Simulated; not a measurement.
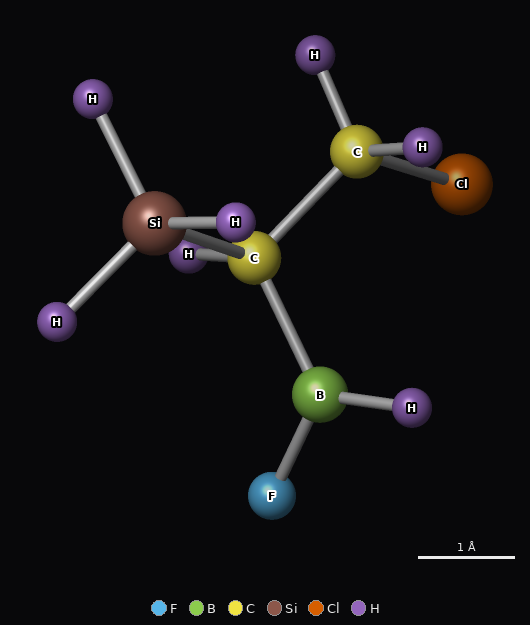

*The input geometry (ball-and-stick view, seen at a tilt).*

# Molecular dynamics of C$_{2}$H$_{7}$BClFSi (part 1 of 3)

- system: C$_{2}$H$_{7}$BClFSi
- method: RKS PBE/STO-3G

It belongs to a series of runs on one base structure; here: dynamics from the start.

The input
```yaml
crystal:
  periodic: [false, false, false]
  atoms:
    - { symbol: F, position_ang: [-2.357075, 0.491305, 1.329636] }
    - { symbol: B, position_ang: [-1.599481, 0.256039, 0.27273] }
    - { symbol: C, position_ang: [-0.012257, 0.306546, 0.373902] }
    - { symbol: Si, position_ang: [0.681691, -1.466793, 0.498191] }
    - { symbol: C, position_ang: [0.592873, 1.000626, -0.873844] }
    - { symbol: Cl, position_ang: [-0.108445, 2.72067, -1.08469] }
    - { symbol: H, position_ang: [-2.122245, -0.034187, -0.756709] }
    - { symbol: H, position_ang: [0.321807, 0.854292, 1.27839] }
    - { symbol: H, position_ang: [0.32489, -2.229665, -0.687525] }
    - { symbol: H, position_ang: [2.13212, -1.414501, 0.612786] }
    - { symbol: H, position_ang: [0.129309, -2.118221, 1.675989] }
    - { symbol: H, position_ang: [0.34137, 0.46303, -1.814275] }
    - { symbol: H, position_ang: [1.695844, 1.136157, -0.809681] }
basis:
  gaussian: { orbitals: STO-3G }
hamiltonian:
  xc: pbe
md:
  timestep: 0.5
  n_steps: 106
  ensemble: nve
  temperature: 300.0
  initial_velocities: maxwell_boltzmann
  seed: 411255
  masses: [{ species: H, mass: 3.016 }]
scf:
  lower_state_search: "off"
```

Hardware: 1 thread of Intel Xeon @ 2.50GHz (Skylake/Cascade Lake), 128 GiB of memory available, shared host.

Command:
```bash
dft run input.yaml --threads 1 --pin off --max-ram 2048MiB --backend cpu --events-out ev --progress --plain --runs-dir out
```

The program's output
```
Engine: dft, x86_64-unknown-linux-gnu
Functional definition: PBE
  parameter kappa = 0.804
  parameter beta = 0.06672455060314922
  exchange = pbe_x(kappa = kappa, mu = beta*pi^2/3)
  correlation = pbe_c(beta = beta)
these checks for a lower state are left out or cut short: stability, starts, cluster_reference, orbital_swaps, neighbouring_geometries, increment
639 factors; integrals over basis functions are off by at most 1.7e-5 eV
mean field evaluation 1: about -25664.0042 eV, gradient 2.3e1 eV
mean field evaluation 2: about -25662.9995 eV, gradient 2.9e1 eV
mean field evaluation 4: about -25665.8360 eV, gradient 7.8e-1 eV
mean field evaluation 8: about -25665.7232 eV, gradient 3.7e-2 eV
mean field -25665.72319390 eV, -943.1979305238 hartree, gradient 2.9e-6 eV, S^2 0.000000; 0 other end points of the search recorded, 0 dependent functions left out
the calculation of the forces begins
reference -25665.72321803 eV, -943.1979314107 hartree; 32, 32 occupied and 13, 13 virtual orbitals, 639 factors
md step     0: t =     0.00 fs  T =   300.0 K  F+E_penalty+E_count = -25665.72319390 eV  E_kin = 0.426558 eV  conserved = -25665.29663590 eV  (13 SCF iters)
these checks for a lower state are left out or cut short: stability, starts, cluster_reference, orbital_swaps, neighbouring_geometries, increment
639 factors; integrals over basis functions are off by at most 1.7e-5 eV
mean field evaluation 16: about -25665.8340 eV, gradient 4.1e-1 eV
mean field -25665.71951927 eV, -943.1977954835 hartree, gradient 6.6e-6 eV, S^2 0.000000; 0 other end points of the search recorded, 0 dependent functions left out
the calculation of the forces begins
reference -25665.71954341 eV, -943.1977963708 hartree; 32, 32 occupied and 13, 13 virtual orbitals, 639 factors
md step     1: t =     0.50 fs  T =   297.4 K  F+E_penalty+E_count = -25665.71951927 eV  E_kin = 0.422906 eV  conserved = -25665.29661360 eV  (13 SCF iters)
[... from here on the SCF iterations and repeated set-up lines of each step are left out, up to the last step ...]
md step     2: t =     1.00 fs  T =   290.0 K  F+E_penalty+E_count = -25665.70895961 eV  E_kin = 0.412399 eV  conserved = -25665.29656106 eV  (13 SCF iters)
md step     3: t =     1.50 fs  T =   278.4 K  F+E_penalty+E_count = -25665.69232790 eV  E_kin = 0.395843 eV  conserved = -25665.29648458 eV  (13 SCF iters)
md step     4: t =     2.00 fs  T =   263.3 K  F+E_penalty+E_count = -25665.67082192 eV  E_kin = 0.374430 eV  conserved = -25665.29639218 eV  (13 SCF iters)
md step     5: t =     2.50 fs  T =   245.9 K  F+E_penalty+E_count = -25665.64589677 eV  E_kin = 0.349604 eV  conserved = -25665.29629285 eV  (13 SCF iters)
md step     6: t =     3.00 fs  T =   227.1 K  F+E_penalty+E_count = -25665.61912166 eV  E_kin = 0.322926 eV  conserved = -25665.29619571 eV  (13 SCF iters)
md step     7: t =     3.50 fs  T =   208.1 K  F+E_penalty+E_count = -25665.59203670 eV  E_kin = 0.295928 eV  conserved = -25665.29610863 eV  (13 SCF iters)
md step     8: t =     4.00 fs  T =   189.9 K  F+E_penalty+E_count = -25665.56602612 eV  E_kin = 0.269988 eV  conserved = -25665.29603779 eV  (13 SCF iters)
md step     9: t =     4.50 fs  T =   173.2 K  F+E_penalty+E_count = -25665.54221892 eV  E_kin = 0.246232 eV  conserved = -25665.29598711 eV  (12 SCF iters)
md step    10: t =     5.00 fs  T =   158.6 K  F+E_penalty+E_count = -25665.52142510 eV  E_kin = 0.225467 eV  conserved = -25665.29595813 eV  (13 SCF iters)
md step    11: t =     5.50 fs  T =   146.4 K  F+E_penalty+E_count = -25665.50410943 eV  E_kin = 0.208160 eV  conserved = -25665.29594974 eV  (13 SCF iters)
md step    12: t =     6.00 fs  T =   136.8 K  F+E_penalty+E_count = -25665.49040319 eV  E_kin = 0.194443 eV  conserved = -25665.29596043 eV  (13 SCF iters)
md step    13: t =     6.50 fs  T =   129.5 K  F+E_penalty+E_count = -25665.48014079 eV  E_kin = 0.184155 eV  conserved = -25665.29598591 eV  (13 SCF iters)
md step    14: t =     7.00 fs  T =   124.4 K  F+E_penalty+E_count = -25665.47292216 eV  E_kin = 0.176901 eV  conserved = -25665.29602109 eV  (13 SCF iters)
md step    15: t =     7.50 fs  T =   121.1 K  F+E_penalty+E_count = -25665.46818722 eV  E_kin = 0.172126 eV  conserved = -25665.29606145 eV  (13 SCF iters)
md step    16: t =     8.00 fs  T =   119.0 K  F+E_penalty+E_count = -25665.46529314 eV  E_kin = 0.169191 eV  conserved = -25665.29610237 eV  (13 SCF iters)
md step    17: t =     8.50 fs  T =   117.8 K  F+E_penalty+E_count = -25665.46359093 eV  E_kin = 0.167451 eV  conserved = -25665.29613963 eV  (13 SCF iters)
md step    18: t =     9.00 fs  T =   117.0 K  F+E_penalty+E_count = -25665.46249445 eV  E_kin = 0.166325 eV  conserved = -25665.29616953 eV  (13 SCF iters)
md step    19: t =     9.50 fs  T =   116.3 K  F+E_penalty+E_count = -25665.46153824 eV  E_kin = 0.165349 eV  conserved = -25665.29618952 eV  (13 SCF iters)
md step    20: t =    10.00 fs  T =   115.5 K  F+E_penalty+E_count = -25665.46041905 eV  E_kin = 0.164221 eV  conserved = -25665.29619801 eV  (13 SCF iters)
md step    21: t =    10.50 fs  T =   114.5 K  F+E_penalty+E_count = -25665.45901878 eV  E_kin = 0.162824 eV  conserved = -25665.29619471 eV  (12 SCF iters)
md step    22: t =    11.00 fs  T =   113.4 K  F+E_penalty+E_count = -25665.45740578 eV  E_kin = 0.161224 eV  conserved = -25665.29618140 eV  (13 SCF iters)
md step    23: t =    11.50 fs  T =   112.3 K  F+E_penalty+E_count = -25665.45581079 eV  E_kin = 0.159650 eV  conserved = -25665.29616064 eV  (13 SCF iters)
md step    24: t =    12.00 fs  T =   111.4 K  F+E_penalty+E_count = -25665.45458272 eV  E_kin = 0.158446 eV  conserved = -25665.29613663 eV  (13 SCF iters)
md step    25: t =    12.50 fs  T =   111.1 K  F+E_penalty+E_count = -25665.45412417 eV  E_kin = 0.158011 eV  conserved = -25665.29611330 eV  (13 SCF iters)
md step    26: t =    13.00 fs  T =   111.6 K  F+E_penalty+E_count = -25665.45482064 eV  E_kin = 0.158725 eV  conserved = -25665.29609550 eV  (13 SCF iters)
md step    27: t =    13.50 fs  T =   113.1 K  F+E_penalty+E_count = -25665.45696806 eV  E_kin = 0.160881 eV  conserved = -25665.29608677 eV  (13 SCF iters)
md step    28: t =    14.00 fs  T =   115.8 K  F+E_penalty+E_count = -25665.46071610 eV  E_kin = 0.164627 eV  conserved = -25665.29608924 eV  (14 SCF iters)
md step    29: t =    14.50 fs  T =   119.5 K  F+E_penalty+E_count = -25665.46603473 eV  E_kin = 0.169932 eV  conserved = -25665.29610303 eV  (14 SCF iters)
md step    30: t =    15.00 fs  T =   124.2 K  F+E_penalty+E_count = -25665.47271176 eV  E_kin = 0.176585 eV  conserved = -25665.29612674 eV  (14 SCF iters)
md step    31: t =    15.50 fs  T =   129.6 K  F+E_penalty+E_count = -25665.48037883 eV  E_kin = 0.184222 eV  conserved = -25665.29615649 eV  (14 SCF iters)
md step    32: t =    16.00 fs  T =   135.3 K  F+E_penalty+E_count = -25665.48856495 eV  E_kin = 0.192377 eV  conserved = -25665.29618800 eV  (14 SCF iters)
md step    33: t =    16.50 fs  T =   141.0 K  F+E_penalty+E_count = -25665.49676335 eV  E_kin = 0.200546 eV  conserved = -25665.29621758 eV  (14 SCF iters)
md step    34: t =    17.00 fs  T =   146.5 K  F+E_penalty+E_count = -25665.50449889 eV  E_kin = 0.208258 eV  conserved = -25665.29624107 eV  (14 SCF iters)
md step    35: t =    17.50 fs  T =   151.3 K  F+E_penalty+E_count = -25665.51138979 eV  E_kin = 0.215134 eV  conserved = -25665.29625579 eV  (13 SCF iters)
md step    36: t =    18.00 fs  T =   155.4 K  F+E_penalty+E_count = -25665.51718976 eV  E_kin = 0.220929 eV  conserved = -25665.29626061 eV  (13 SCF iters)
md step    37: t =    18.50 fs  T =   158.6 K  F+E_penalty+E_count = -25665.52180678 eV  E_kin = 0.225552 eV  conserved = -25665.29625528 eV  (13 SCF iters)
md step    38: t =    19.00 fs  T =   161.1 K  F+E_penalty+E_count = -25665.52530081 eV  E_kin = 0.229058 eV  conserved = -25665.29624251 eV  (13 SCF iters)
md step    39: t =    19.50 fs  T =   162.9 K  F+E_penalty+E_count = -25665.52785486 eV  E_kin = 0.231630 eV  conserved = -25665.29622442 eV  (13 SCF iters)
md step    40: t =    20.00 fs  T =   164.2 K  F+E_penalty+E_count = -25665.52973616 eV  E_kin = 0.233532 eV  conserved = -25665.29620419 eV  (13 SCF iters)
md step    41: t =    20.50 fs  T =   165.3 K  F+E_penalty+E_count = -25665.53124666 eV  E_kin = 0.235062 eV  conserved = -25665.29618488 eV  (12 SCF iters)
md step    42: t =    21.00 fs  T =   166.3 K  F+E_penalty+E_count = -25665.53267484 eV  E_kin = 0.236506 eV  conserved = -25665.29616903 eV  (13 SCF iters)
md step    43: t =    21.50 fs  T =   167.5 K  F+E_penalty+E_count = -25665.53425544 eV  E_kin = 0.238097 eV  conserved = -25665.29615844 eV  (13 SCF iters)
md step    44: t =    22.00 fs  T =   168.8 K  F+E_penalty+E_count = -25665.53614160 eV  E_kin = 0.239988 eV  conserved = -25665.29615376 eV  (13 SCF iters)
md step    45: t =    22.50 fs  T =   170.4 K  F+E_penalty+E_count = -25665.53839292 eV  E_kin = 0.242238 eV  conserved = -25665.29615478 eV  (13 SCF iters)
md step    46: t =    23.00 fs  T =   172.2 K  F+E_penalty+E_count = -25665.54097818 eV  E_kin = 0.244817 eV  conserved = -25665.29616092 eV  (13 SCF iters)
md step    47: t =    23.50 fs  T =   174.2 K  F+E_penalty+E_count = -25665.54378852 eV  E_kin = 0.247618 eV  conserved = -25665.29617061 eV  (13 SCF iters)
md step    48: t =    24.00 fs  T =   176.2 K  F+E_penalty+E_count = -25665.54665958 eV  E_kin = 0.250477 eV  conserved = -25665.29618235 eV  (13 SCF iters)
md step    49: t =    24.50 fs  T =   178.1 K  F+E_penalty+E_count = -25665.54939533 eV  E_kin = 0.253201 eV  conserved = -25665.29619471 eV  (13 SCF iters)
md step    50: t =    25.00 fs  T =   179.8 K  F+E_penalty+E_count = -25665.55179067 eV  E_kin = 0.255584 eV  conserved = -25665.29620655 eV  (14 SCF iters)
md step    51: t =    25.50 fs  T =   181.1 K  F+E_penalty+E_count = -25665.55365008 eV  E_kin = 0.257433 eV  conserved = -25665.29621705 eV  (14 SCF iters)
md step    52: t =    26.00 fs  T =   181.9 K  F+E_penalty+E_count = -25665.55480120 eV  E_kin = 0.258576 eV  conserved = -25665.29622567 eV  (14 SCF iters)
md step    53: t =    26.50 fs  T =   182.1 K  F+E_penalty+E_count = -25665.55510333 eV  E_kin = 0.258872 eV  conserved = -25665.29623179 eV  (14 SCF iters)
md step    54: t =    27.00 fs  T =   181.6 K  F+E_penalty+E_count = -25665.55445420 eV  E_kin = 0.258218 eV  conserved = -25665.29623577 eV  (14 SCF iters)
md step    55: t =    27.50 fs  T =   180.4 K  F+E_penalty+E_count = -25665.55279276 eV  E_kin = 0.256555 eV  conserved = -25665.29623779 eV  (14 SCF iters)
md step    56: t =    28.00 fs  T =   178.5 K  F+E_penalty+E_count = -25665.55010120 eV  E_kin = 0.253865 eV  conserved = -25665.29623668 eV  (14 SCF iters)
md step    57: t =    28.50 fs  T =   176.0 K  F+E_penalty+E_count = -25665.54640990 eV  E_kin = 0.250178 eV  conserved = -25665.29623221 eV  (13 SCF iters)
md step    58: t =    29.00 fs  T =   172.7 K  F+E_penalty+E_count = -25665.54179786 eV  E_kin = 0.245573 eV  conserved = -25665.29622470 eV  (13 SCF iters)
md step    59: t =    29.50 fs  T =   168.9 K  F+E_penalty+E_count = -25665.53638970 eV  E_kin = 0.240175 eV  conserved = -25665.29621486 eV  (13 SCF iters)
md step    60: t =    30.00 fs  T =   164.7 K  F+E_penalty+E_count = -25665.53034686 eV  E_kin = 0.234143 eV  conserved = -25665.29620357 eV  (13 SCF iters)
md step    61: t =    30.50 fs  T =   160.1 K  F+E_penalty+E_count = -25665.52385293 eV  E_kin = 0.227661 eV  conserved = -25665.29619234 eV  (13 SCF iters)
md step    62: t =    31.00 fs  T =   155.4 K  F+E_penalty+E_count = -25665.51709198 eV  E_kin = 0.220910 eV  conserved = -25665.29618196 eV  (13 SCF iters)
md step    63: t =    31.50 fs  T =   150.5 K  F+E_penalty+E_count = -25665.51022878 eV  E_kin = 0.214054 eV  conserved = -25665.29617435 eV  (13 SCF iters)
md step    64: t =    32.00 fs  T =   145.7 K  F+E_penalty+E_count = -25665.50338865 eV  E_kin = 0.207219 eV  conserved = -25665.29617002 eV  (13 SCF iters)
md step    65: t =    32.50 fs  T =   141.0 K  F+E_penalty+E_count = -25665.49665015 eV  E_kin = 0.200482 eV  conserved = -25665.29616805 eV  (13 SCF iters)
md step    66: t =    33.00 fs  T =   136.4 K  F+E_penalty+E_count = -25665.49005300 eV  E_kin = 0.193886 eV  conserved = -25665.29616694 eV  (13 SCF iters)
md step    67: t =    33.50 fs  T =   131.8 K  F+E_penalty+E_count = -25665.48362061 eV  E_kin = 0.187455 eV  conserved = -25665.29616519 eV  (13 SCF iters)
md step    68: t =    34.00 fs  T =   127.5 K  F+E_penalty+E_count = -25665.47739193 eV  E_kin = 0.181232 eV  conserved = -25665.29615994 eV  (13 SCF iters)
md step    69: t =    34.50 fs  T =   123.3 K  F+E_penalty+E_count = -25665.47146031 eV  E_kin = 0.175311 eV  conserved = -25665.29614923 eV  (13 SCF iters)
md step    70: t =    35.00 fs  T =   119.5 K  F+E_penalty+E_count = -25665.46600402 eV  E_kin = 0.169872 eV  conserved = -25665.29613233 eV  (13 SCF iters)
md step    71: t =    35.50 fs  T =   116.2 K  F+E_penalty+E_count = -25665.46130012 eV  E_kin = 0.165191 eV  conserved = -25665.29610909 eV  (13 SCF iters)
md step    72: t =    36.00 fs  T =   113.7 K  F+E_penalty+E_count = -25665.45771901 eV  E_kin = 0.161637 eV  conserved = -25665.29608164 eV  (13 SCF iters)
md step    73: t =    36.50 fs  T =   112.3 K  F+E_penalty+E_count = -25665.45569315 eV  E_kin = 0.159640 eV  conserved = -25665.29605310 eV  (13 SCF iters)
md step    74: t =    37.00 fs  T =   112.3 K  F+E_penalty+E_count = -25665.45566830 eV  E_kin = 0.159641 eV  conserved = -25665.29602756 eV  (13 SCF iters)
md step    75: t =    37.50 fs  T =   114.0 K  F+E_penalty+E_count = -25665.45804297 eV  E_kin = 0.162034 eV  conserved = -25665.29600883 eV  (13 SCF iters)
md step    76: t =    38.00 fs  T =   117.5 K  F+E_penalty+E_count = -25665.46310855 eV  E_kin = 0.167109 eV  conserved = -25665.29599991 eV  (13 SCF iters)
md step    77: t =    38.50 fs  T =   123.1 K  F+E_penalty+E_count = -25665.47099996 eV  E_kin = 0.174997 eV  conserved = -25665.29600300 eV  (13 SCF iters)
md step    78: t =    39.00 fs  T =   130.6 K  F+E_penalty+E_count = -25665.48166322 eV  E_kin = 0.185645 eV  conserved = -25665.29601850 eV  (12 SCF iters)
md step    79: t =    39.50 fs  T =   139.8 K  F+E_penalty+E_count = -25665.49484635 eV  E_kin = 0.198800 eV  conserved = -25665.29604585 eV  (12 SCF iters)
md step    80: t =    40.00 fs  T =   150.5 K  F+E_penalty+E_count = -25665.51011045 eV  E_kin = 0.214028 eV  conserved = -25665.29608294 eV  (12 SCF iters)
md step    81: t =    40.50 fs  T =   162.3 K  F+E_penalty+E_count = -25665.52686055 eV  E_kin = 0.230733 eV  conserved = -25665.29612724 eV  (12 SCF iters)
md step    82: t =    41.00 fs  T =   174.6 K  F+E_penalty+E_count = -25665.54438706 eV  E_kin = 0.248211 eV  conserved = -25665.29617559 eV  (12 SCF iters)
md step    83: t =    41.50 fs  T =   186.9 K  F+E_penalty+E_count = -25665.56191429 eV  E_kin = 0.265689 eV  conserved = -25665.29622483 eV  (12 SCF iters)
md step    84: t =    42.00 fs  T =   198.6 K  F+E_penalty+E_count = -25665.57864934 eV  E_kin = 0.282377 eV  conserved = -25665.29627243 eV  (13 SCF iters)
md step    85: t =    42.50 fs  T =   209.2 K  F+E_penalty+E_count = -25665.59382675 eV  E_kin = 0.297511 eV  conserved = -25665.29631578 eV  (13 SCF iters)
md step    86: t =    43.00 fs  T =   218.3 K  F+E_penalty+E_count = -25665.60674965 eV  E_kin = 0.310397 eV  conserved = -25665.29635274 eV  (13 SCF iters)
md step    87: t =    43.50 fs  T =   225.4 K  F+E_penalty+E_count = -25665.61682544 eV  E_kin = 0.320444 eV  conserved = -25665.29638136 eV  (13 SCF iters)
md step    88: t =    44.00 fs  T =   230.1 K  F+E_penalty+E_count = -25665.62359770 eV  E_kin = 0.327198 eV  conserved = -25665.29639977 eV  (13 SCF iters)
md step    89: t =    44.50 fs  T =   232.3 K  F+E_penalty+E_count = -25665.62677515 eV  E_kin = 0.330369 eV  conserved = -25665.29640664 eV  (19 SCF iters)
md step    90: t =    45.00 fs  T =   232.0 K  F+E_penalty+E_count = -25665.62625595 eV  E_kin = 0.329855 eV  conserved = -25665.29640074 eV  (19 SCF iters)
md step    91: t =    45.50 fs  T =   229.1 K  F+E_penalty+E_count = -25665.62214663 eV  E_kin = 0.325765 eV  conserved = -25665.29638114 eV  (13 SCF iters)
md step    92: t =    46.00 fs  T =   223.9 K  F+E_penalty+E_count = -25665.61477226 eV  E_kin = 0.318424 eV  conserved = -25665.29634815 eV  (13 SCF iters)
md step    93: t =    46.50 fs  T =   216.9 K  F+E_penalty+E_count = -25665.60467146 eV  E_kin = 0.308368 eV  conserved = -25665.29630309 eV  (13 SCF iters)
md step    94: t =    47.00 fs  T =   208.4 K  F+E_penalty+E_count = -25665.59257356 eV  E_kin = 0.296325 eV  conserved = -25665.29624850 eV  (13 SCF iters)
md step    95: t =    47.50 fs  T =   199.2 K  F+E_penalty+E_count = -25665.57935524 eV  E_kin = 0.283167 eV  conserved = -25665.29618869 eV  (13 SCF iters)
md step    96: t =    48.00 fs  T =   189.8 K  F+E_penalty+E_count = -25665.56597442 eV  E_kin = 0.269846 eV  conserved = -25665.29612849 eV  (13 SCF iters)
md step    97: t =    48.50 fs  T =   181.0 K  F+E_penalty+E_count = -25665.55338944 eV  E_kin = 0.257316 eV  conserved = -25665.29607386 eV  (13 SCF iters)
md step    98: t =    49.00 fs  T =   173.3 K  F+E_penalty+E_count = -25665.54246759 eV  E_kin = 0.246437 eV  conserved = -25665.29603062 eV  (13 SCF iters)
md step    99: t =    49.50 fs  T =   167.3 K  F+E_penalty+E_count = -25665.53389620 eV  E_kin = 0.237893 eV  conserved = -25665.29600294 eV  (13 SCF iters)
md step   100: t =    50.00 fs  T =   163.2 K  F+E_penalty+E_count = -25665.52811143 eV  E_kin = 0.232117 eV  conserved = -25665.29599414 eV  (13 SCF iters)
md step   101: t =    50.50 fs  T =   161.2 K  F+E_penalty+E_count = -25665.52525142 eV  E_kin = 0.229247 eV  conserved = -25665.29600475 eV  (13 SCF iters)
md step   102: t =    51.00 fs  T =   161.1 K  F+E_penalty+E_count = -25665.52514590 eV  E_kin = 0.229113 eV  conserved = -25665.29603258 eV  (13 SCF iters)
md step   103: t =    51.50 fs  T =   162.7 K  F+E_penalty+E_count = -25665.52734472 eV  E_kin = 0.231270 eV  conserved = -25665.29607487 eV  (13 SCF iters)
md step   104: t =    52.00 fs  T =   165.3 K  F+E_penalty+E_count = -25665.53117441 eV  E_kin = 0.235048 eV  conserved = -25665.29612604 eV  (13 SCF iters)
md step   105: t =    52.50 fs  T =   168.5 K  F+E_penalty+E_count = -25665.53582276 eV  E_kin = 0.239643 eV  conserved = -25665.29618003 eV  (13 SCF iters)
these checks for a lower state are left out or cut short: stability, starts, cluster_reference, orbital_swaps, neighbouring_geometries, increment
639 factors; integrals over basis functions are off by at most 2.2e-5 eV
mean field -25665.54043265 eV, -943.1912141716 hartree, gradient 4.4e-6 eV, S^2 0.000000; 0 other end points of the search recorded, 0 dependent functions left out
the calculation of the forces begins
reference -25665.54045648 eV, -943.1912150474 hartree; 32, 32 occupied and 13, 13 virtual orbitals, 639 factors
md step   106: t =    53.00 fs  T =   171.7 K  F+E_penalty+E_count = -25665.54043265 eV  E_kin = 0.244202 eV  conserved = -25665.29623084 eV  (13 SCF iters)
```

Cost: the PBE/STO-3G dynamics run behind this (13 atoms in its input) took 5.7 min of wall time on one thread of Intel Xeon Platinum 8259CL (Skylake/Cascade Lake). The machine was shared, and the program was a development build.
